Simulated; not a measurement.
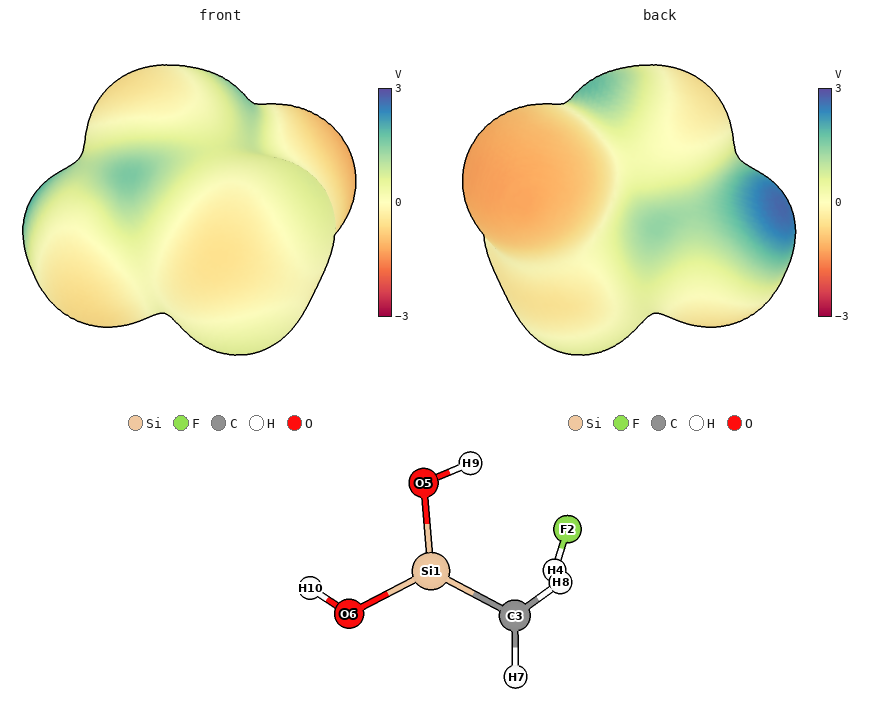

CH$_{4}$O$_{2}$Si···HF. The molecular electrostatic potential painted on the density surface at 0.001 e/bohr³, seen from the front and from behind; red is negative and blue positive. The bare structure is drawn below in the same view.

The product side of a reaction path; geometry: PBE0-D4/def2-TZVP.

The calculation used RKS PBE0-D4/def2-TZVPP.

Input file:

```
crystal:
  periodic: [false, false, false]
  atoms:
    - {symbol: Si, position_ang: [-0.027304, 0.346228, 0.662560]}
    - {symbol: F, position_ang: [-0.717592, -1.217377, -1.856137]}
    - {symbol: C, position_ang: [1.199333, 0.306893, -0.515646]}
    - {symbol: H, position_ang: [0.090385, -0.902771, -1.429430]}
    - {symbol: O, position_ang: [-1.608497, 0.475373, 0.348749]}
    - {symbol: O, position_ang: [0.192995, 0.052469, 2.233204]}
    - {symbol: H, position_ang: [2.220161, 0.087635, -0.228652]}
    - {symbol: H, position_ang: [1.075063, 0.877913, -1.429782]}
    - {symbol: H, position_ang: [-1.846644, 0.166026, -0.535837]}
    - {symbol: H, position_ang: [-0.578100, -0.192391, 2.750972]}
basis:
  gaussian: {orbitals: def2-TZVPP}
hamiltonian: {xc: pbe0, dispersion: d4}
output: {orbitals: {seedname: orbitals}}
```

Run with:

```sh
dft run in.yaml --threads 4 --pin off --events-out ev --progress --plain --max-ram 9574MiB
```

Q: Where is the surface potential most negative and most positive?

A: The most negative region (about −1.3 V) lies over F2, the most positive (about +2.6 V) over H10.

Time and hardware: the PBE0-D4/def2-TZVPP run behind this (10 atoms in its input) took 2.6 s (wall time) on 4 threads of Arm Neoverse V1. The host was shared with other jobs. The program was a development build.
